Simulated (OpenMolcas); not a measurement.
# Re⁶⁺ complex: multiconfigurational calculation

System: Re⁶⁺ with 6 ligands (H2O; octahedron, 1.85 Å), with no charges around it.
Method: state-averaged SS-CASPT2, IPEA shift 0.25, imaginary shift 0.2 hartree, closed shells 5s 5p of the metal and the valence shells of the ligands correlated, active space 1 electron in the shell 5d, basis ANO-RCC-VTZP on the metal and ANO-RCC-VDZP on the ligands, DKH2 scalar Hamiltonian, spin-orbit coupling by RASSI with atomic mean-field integrals (OpenMolcas).

Results in brief:

| quantity | value |
| --- | --- |
| outcome | converged |
| energy of the lowest spin-free term | −17130.71492 hartree |
| energy of the lowest spin-orbit level | −17130.72310 hartree |
| CASPT2 correlation energy | −1.7511 hartree |
| largest spread among components of a term | 4.9 cm⁻¹ |
| lowest reference weight | 0.676 |
| hardware | 1 thread of Arm Neoverse V2, 24 GiB of memory available, shared host |
| wall time | 72 s |
| peak memory | 0.65 GiB |

Remarks:

Caveats: covalent bonds, ligand orbitals missing from the active space; distances are set from ionic radii, not optimised.

Input:
```
&GATEWAY
Coord
19

Re 0.0 0.0 0.0
O 1.850000 0.000000 0.000000
H 2.426978 0.779741 0.000000
H 2.426978 -0.779741 0.000000
O 0.000000 1.850000 0.000000
H 0.000000 2.426978 0.779741
H 0.000000 2.426978 -0.779741
O -1.850000 0.000000 0.000000
H -2.426978 0.779741 0.000000
H -2.426978 -0.779741 0.000000
O 0.000000 -1.850000 0.000000
H 0.000000 -2.426978 0.779741
H 0.000000 -2.426978 -0.779741
O 0.000000 0.000000 1.850000
H 0.779741 0.000000 2.426978
H -0.779741 0.000000 2.426978
O 0.000000 0.000000 -1.850000
H 0.779741 0.000000 -2.426978
H -0.779741 0.000000 -2.426978
Basis=Re.ANO-RCC-VTZP,H.ANO-RCC-VDZP,O.ANO-RCC-VDZP
Group=XYZ
NoMove
AngMom=0.0 0.0 0.0
AMFI
RICD
&SEWARD
&RASSCF
FileOrb=start.orb
Symmetry=1
Spin=2
nActEl=1 0 0
Inactive=30 34
Ras2=5 0
CIRoot=5 5 1
SDav=5
CIMx=300
Iter=150 100
PrWF=0.3
OrbListing=Nothing
MaxOrb=0
LevShft=1.0
>>> COPY $Project.JobIph JOB001
&RASSI
NrOfJobIphs=1 5
1 2 3 4 5
IphNames
JOB001
EJob
SpinOrbit
DIPRint=1.0
SOCoupling=1000.0
Subsets=2
Property=9
'ANGMOM' 1 'ANGMOM' 2 'ANGMOM' 3 'MLTPL  1' 1 'MLTPL  1' 2 'MLTPL  1' 3
'AMFI' 1 'AMFI' 2 'AMFI' 3
SOProperty=3
'ANGMOM' 1 'ANGMOM' 2 'ANGMOM' 3
>>> COPY JOB001 $Project.JobIph
&CASPT2
Multistate=5 1 2 3 4 5
NoMult
Frozen=17 19
IPEA=0.25
Imaginary=0.2
MaxIter=60
WThr=0.0 0.3 0.05
PrWF=0.5
NoMix
```

The file start.orb holds starting orbitals from an earlier step. A driver script formed the levels outside the program, from RASSI's spin-orbit matrix and the CASPT2 energies (for multi-state variants, the effective Hamiltonian), averaged over the components of each term or state. The log and the time are those of the CASPT2 step.

Launched with:
```bash
OMP_NUM_THREADS=1 MOLCAS_MEM=2457 MOLCAS_PROJECT=a pymolcas a.inp > a.log  # once for each step of the input, in one work folder
```

Log (extracts):
```
--- CASPT2 ---
Orbital specifications:
      -----------------------

      Symmetry species                           1   2
                                                ag  au
      Frozen orbitals                           17  19
      Inactive orbitals                         13  15
      Active orbitals                            5   0
      Secondary orbitals                        88  91
      Deleted orbitals                           0   0
      Number of basis functions                123 125
Type of calculation                        SS-CASPT2
      Fock operator                              state-specific
      IPEA shift                                 0.25
      Real shift                                 0.00
      Imaginary shift                            0.20
      The input orbitals will be transformed to quasi-canonical
Reference energy:      -17128.9637738897
      E2 (Non-variational):      -1.7444668954
      Shift correction:          -0.0066815497
      E2 (Variational):          -1.7511484451
      Total energy:          -17130.7149223347
      Residual norm:              0.0000001120
      Reference weight:           0.68054
      Contributions to the CASPT2 correlation energy
      Active & Virtual Only:         -0.0000000007
      One Inactive Excited:          -0.0820632080
      Two Inactive Excited:          -1.6624036866
Reference energy:      -17128.9637738896
      E2 (Non-variational):      -1.7444661232
      Shift correction:          -0.0066815432
      E2 (Variational):          -1.7511476664
      Total energy:          -17130.7149215560
      Residual norm:              0.0000001121
      Reference weight:           0.68054
      Contributions to the CASPT2 correlation energy
      Active & Virtual Only:         -0.0000000007
      One Inactive Excited:          -0.0820624108
      Two Inactive Excited:          -1.6624037117
::    CASPT2 Root  1     Total energy: -17130.71492233
::    CASPT2 Root  2     Total energy: -17130.71492156
::    CASPT2 Root  3     Total energy: -17130.71492258
::    CASPT2 Root  4     Total energy: -17130.47908481
::    CASPT2 Root  5     Total energy: -17130.47906227
```

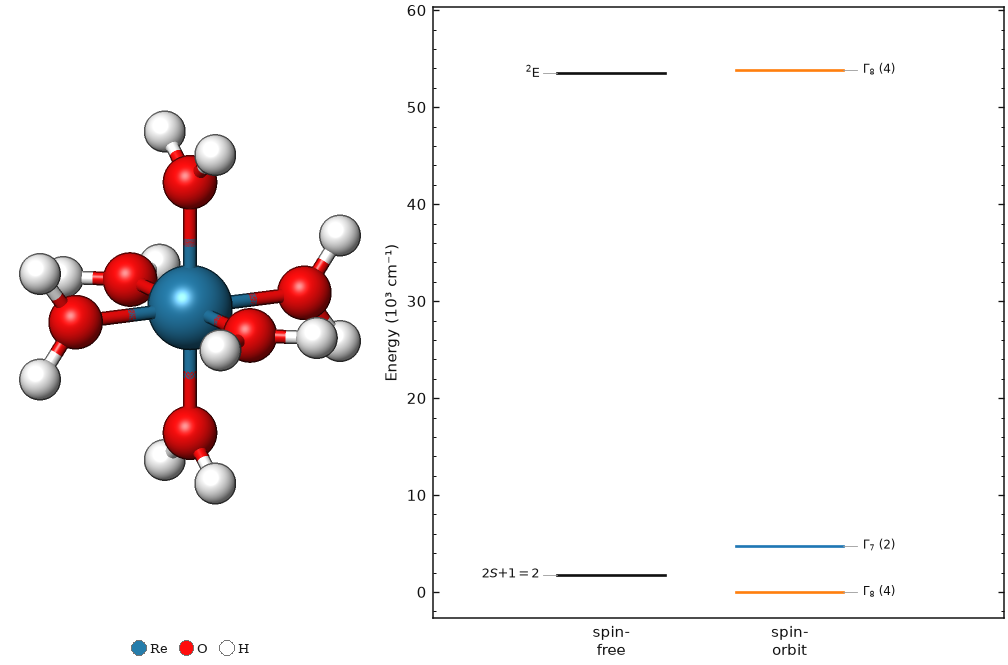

**Figure 1.** Re⁶⁺ (5d) with 6 ligands, H₂O, at 1.85 Å (arrangement: octahedron, Th), and its levels. Labels give the representation in O, Td, D4 or D3 as the site allows (double group for half-integer spin) where it could be assigned and, in brackets, the degeneracy; spin-free states, where drawn, share the zero of the spin-orbit levels. The ground level is Γ₈, 4-fold degenerate, 100 % from states of spin multiplicity 2. The next level lies at 4,790 cm⁻¹ (Γ₇).
